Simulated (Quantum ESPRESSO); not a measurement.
# Band gap under strain: honeycomb GeSe monolayer

Runs of a honeycomb GeSe monolayer, by PBE in Quantum ESPRESSO; each point is a run of its own.

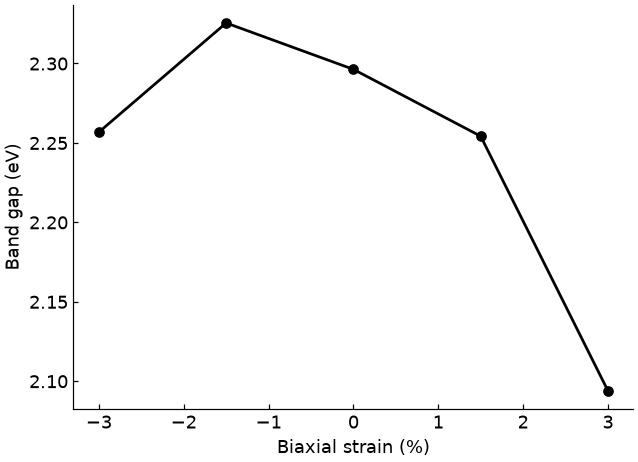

The gap is 2.30 eV in the starting cell, from which the strain counts, 2.26 eV at −3 % and 2.09 eV at +3 %. It is widest at -1.5 %. The gaps are taken between the mesh's k-points, so a finer mesh can make them a little smaller.

| Biaxial strain (%) | Band gap (eV) |
| --- | --- |
| −3 | 2.26 |
| −1.5 | 2.33 |
| 0 | 2.30 |
| 1.5 | 2.25 |
| 3 | 2.09 |

Values given without a source come from calculations.

Cost of the run (Quantum ESPRESSO, whole script of 5 runs, PBE, GeSe, k-mesh 12×12×1, cutoff 40 Ry): 2.5 min of wall time on 2 MPI ranks of Arm Neoverse V2, shared host.

[This study's Quantum ESPRESSO runs used version 7.5.]
